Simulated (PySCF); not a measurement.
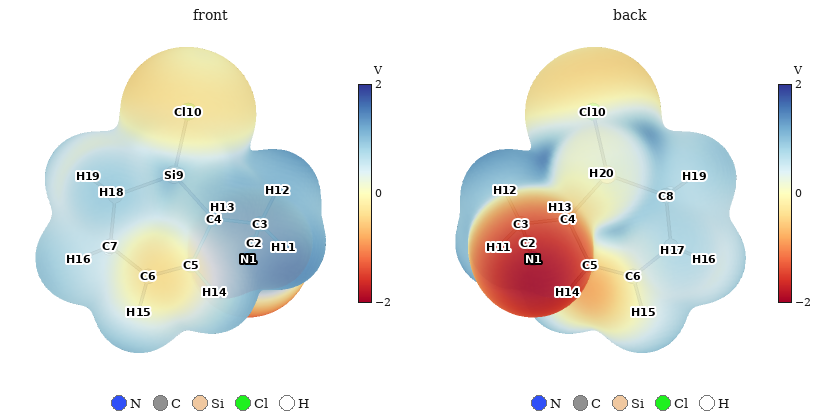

The picture shows: C$_{7}$H$_{10}$ClNSi. The electrostatic potential painted on the density surface at 0.002 e/bohr³, seen from the front and from behind; red is negative and blue positive.

Geometry: GFN2-xTB.

These are results of PBE0/pcSseg-1, SCF density, gas phase, non-relativistic (PySCF 2.14.0), not measurements.

```yaml
atoms:
  - { symbol: N, position_ang: [2.6556, -0.8257, -1.8390] }
  - { symbol: C, position_ang: [2.4722, -0.1551, -0.9313] }
  - { symbol: C, position_ang: [2.2230, 0.6749, 0.2173] }
  - { symbol: C, position_ang: [0.7483, 0.5744, 0.6582] }
  - { symbol: C, position_ang: [0.4282, -0.8543, 0.9938] }
  - { symbol: C, position_ang: [-0.6181, -1.5701, 0.6151] }
  - { symbol: C, position_ang: [-1.7632, -1.1555, -0.2581] }
  - { symbol: C, position_ang: [-2.0580, 0.3444, -0.2462] }
  - { symbol: Si, position_ang: [-0.4684, 1.2988, -0.6258] }
  - { symbol: Cl, position_ang: [-0.6744, 3.2889, -0.2901] }
  - { symbol: H, position_ang: [2.8867, 0.3455, 1.0241] }
  - { symbol: H, position_ang: [2.4749, 1.7084, -0.0371] }
  - { symbol: H, position_ang: [0.6698, 1.1534, 1.5892] }
  - { symbol: H, position_ang: [1.1691, -1.3335, 1.6247] }
  - { symbol: H, position_ang: [-0.6689, -2.5999, 0.9456] }
  - { symbol: H, position_ang: [-2.6547, -1.7056, 0.0561] }
  - { symbol: H, position_ang: [-1.5393, -1.4728, -1.2819] }
  - { symbol: H, position_ang: [-2.4378, 0.6235, 0.7394] }
  - { symbol: H, position_ang: [-2.8526, 0.5616, -0.9602] }
  - { symbol: H, position_ang: [0.0022, 1.1094, -1.9967] }
```

> Describe the electrostatic potential map.

The most negative region (about −1.9 V) lies over N1, the most positive (about +1.3 V) over Si9 and H11. N1 is a likely acceptor of a hydrogen bond.

Timing: the PBE0/pcSseg-1 NMR shielding run behind this (20 atoms in its input) took 2.7 min on one thread of Intel Xeon at 2.5 GHz, with a peak memory of 1.1 GiB. The host was shared with other jobs, which can slow a run.
